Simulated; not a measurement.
# Calculations on C₃H₅N

**1. Relaxation**

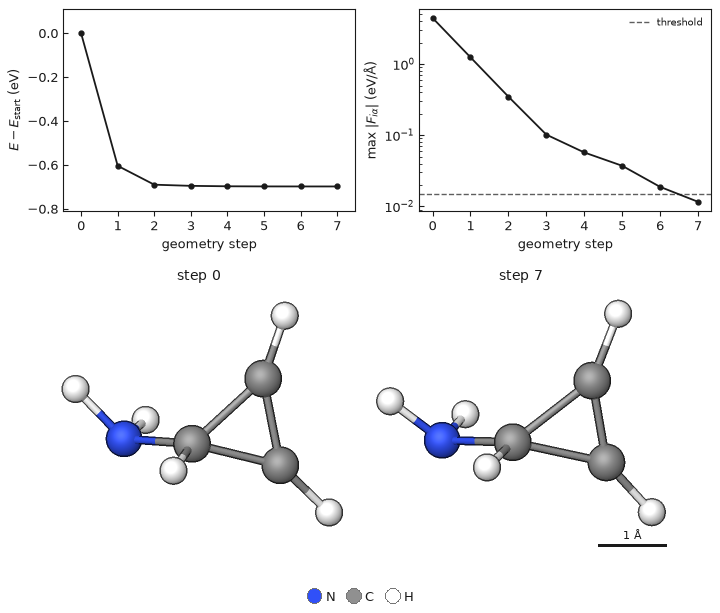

First and last geometry of a relaxation of C$_{3}$H$_{5}$N, with the history of the run. The picture is a ball-and-stick view, seen at a tilt.

The run was meant to prepare an end point of a later path (torsion) calculation, from a guessed geometry; whether the relaxed structure still is that end point isn't judged here.

Computed with an electronic-structure code, RKS CAM-B3LYP/def2-mTZVP. Settings: no spin polarisation; force threshold 0.015 eV/Å; at most 40 steps.

What do the curves and the structures tell?

Answer. It converged. The atom that moves furthest after the best rigid fit is an H atom (0.22 Å). By element the largest moves are H 0.22 Å, C 0.12 Å, N 0.09 Å. Near-neighbour distances that change, for instance: C–C 1.406 → 1.479 Å, C–H 1.014 → 1.077 Å, C–N 1.386 → 1.446 Å, C–C 1.352 → 1.292 Å. Among the angles between lasting bonds that change: N–C–H 116.6° → 110.4°, C–C–H 113.5° → 119.5°, N–C–C 117.8° → 123.7°. After 7 geometry steps the energy has fallen by 0.698 eV. The largest force component goes from 4.5 to 0.012 eV/Å. The run took 14 s on 2 threads of Arm Neoverse V2, on a shared host, peak memory 0.17 GiB.

| step | E − E(0), eV | largest force component, eV/Å |
| --- | --- | --- |
| 0 | 0.0000 | 4.4568 |
| 1 | -0.6035 | 1.2460 |
| 2 | -0.6895 | 0.3485 |
| 3 | -0.6948 | 0.1019 |
| 4 | -0.6968 | 0.0572 |
| 5 | -0.6974 | 0.0372 |
| 6 | -0.6975 | 0.0188 |
| 7 | -0.6976 | 0.0116 |

**2. Relaxation**

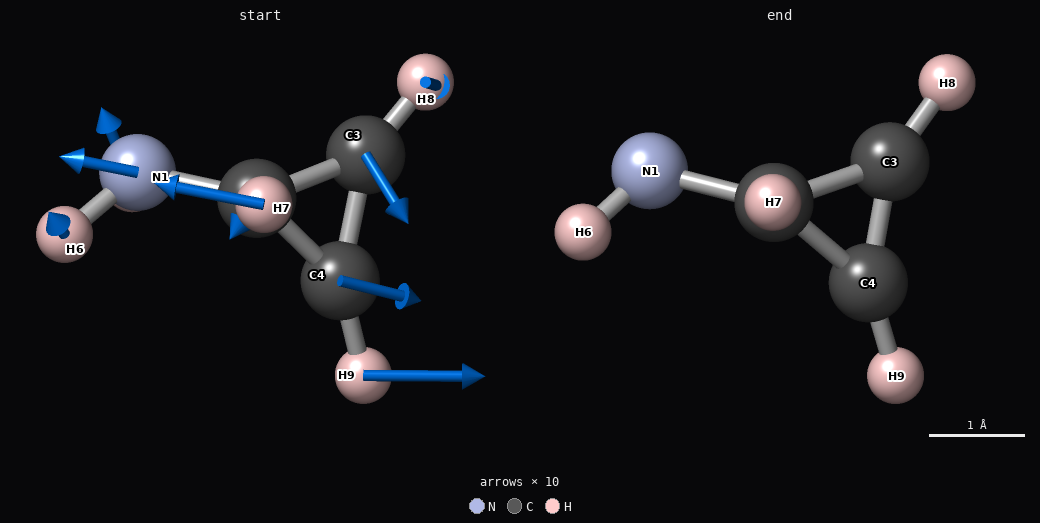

The structure of C3H5N before (left) and after (right) a relaxation, at one scale. The blue arrows give the displacements, magnified 10 times.

The picture is a ball-and-stick view, seen face on.

The run was meant to prepare an end point of a later path (torsion) calculation, from a guessed geometry; whether the relaxed structure still is that end point isn't judged here.

The calculation used RKS CAM-B3LYP/def2-mTZVP. Set-up: no spin polarisation; force threshold 0.015 eV/Å; at most 40 steps.

Q: Describe what moved and what it gained.

A: After 5 accepted moves (6 points after the start) the energy has fallen by 0.683 eV. Largest force component: 4.1 eV/Å at the start, 0.0093 eV/Å at the end. The line search rejected the trial step at point 5 of the run, counted from 0. The atom that moves furthest after the best rigid fit is an H atom (0.13 Å). By element the largest moves are H 0.13 Å, C 0.10 Å, N 0.09 Å. Among the contacts that change: C–C 1.406 → 1.496 Å, C–H 1.014 → 1.077 Å, C–N 1.386 → 1.446 Å, C–C 1.352 → 1.292 Å. Among the angles between lasting bonds that change: C–C–H 113.5° → 119.9°, N–C–H 116.6° → 110.4°, H–N–H 101.7° → 107.6°.

**3. Path**

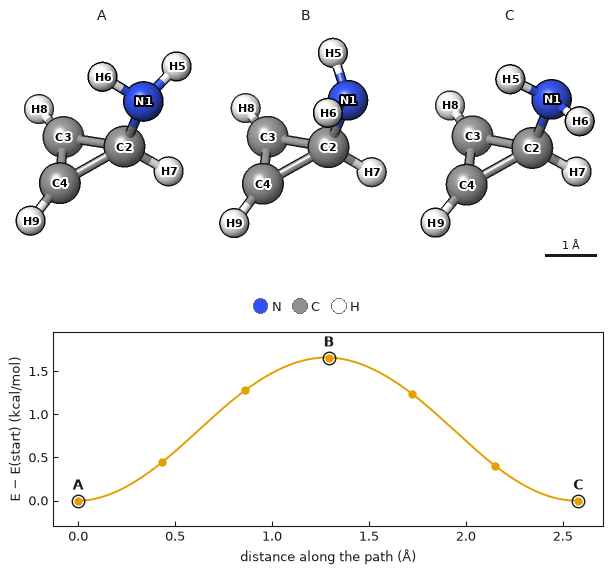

A nudged-elastic-band calculation for C$_{3}$H$_{5}$N. Images are numbered from 0 (start) to 6 (end). Frames A to C are images 0, 3, 6. A ball-and-stick model, seen from a free direction.

The calculation used RKS CAM-B3LYP/def2-mTZVP.

Input
```yaml
crystal:
  periodic: [false, false, false]
  atoms:
    - { symbol: "N", position_ang: [-0.220754, 1.29496, -0.582683] }
    - { symbol: C, position_ang: [0.497921, 0.102132, -0.191747] }
    - { symbol: C, position_ang: [-0.165035, -1.203039, 0.116] }
    - { symbol: C, position_ang: [0.255308, -0.518851, 1.127999] }
    - { symbol: H, position_ang: [-0.264213, 1.375786, -1.593971] }
    - { symbol: H, position_ang: [-1.174589, 1.266091, -0.236353] }
    - { symbol: H, position_ang: [1.506003, 0.115186, -0.601003] }
    - { symbol: H, position_ang: [-0.68329, -2.072809, -0.251231] }
    - { symbol: H, position_ang: [0.337149, -0.405856, 2.195988] }
basis:
  gaussian: { orbitals: def2-mTZVP }
hamiltonian:
  xc: cam_b3lyp
neb:
  order_check: false
  images: 5
  f_tol: 0.05
  max_iterations: 60
  initial_path: idpp
  final_atoms:
    - { symbol: "N", position_ang: [-0.32321353, 1.05947212, -0.91544222] }
    - { symbol: C, position_ang: [0.48499558, 0.0738051, -0.23177933] }
    - { symbol: C, position_ang: [-0.06089627, -1.26804713, 0.06351018] }
    - { symbol: C, position_ang: [0.12789117, -0.51496272, 1.09640637] }
    - { symbol: H, position_ang: [-1.28963411, 1.00210451, -0.61036552] }
    - { symbol: H, position_ang: [0.00635552, 1.99892748, -0.7167695] }
    - { symbol: H, position_ang: [1.53014162, 0.17754245, -0.51574017] }
    - { symbol: H, position_ang: [-0.42160668, -2.19585027, -0.34765166] }
    - { symbol: H, position_ang: [0.03446669, -0.37939154, 2.16083085] }
```

Launched with:
```bash
dft run input.yaml --threads 2 --pin off --max-ram 3072MiB --backend cpu --events-out ev --progress --plain --runs-dir out
```

**Read off the barrier and say what moves.**

The two ends have the same energy, and the highest point, image 3, lies 1.66 kcal/mol above the start. The motion is a rotation about the N1–C2 bond by about 130°. No bond forms or breaks between the ends. Among the angles between lasting bonds that change up to the highest image: C2–C3–H8 148.0° → 145.8°. The band is converged. At the top, the vibrational analysis gives one imaginary mode (211i cm⁻¹), as a transition state must have.

The run took 45 s on 2 threads of Arm Neoverse V2, on a shared host, peak memory 0.18 GiB.
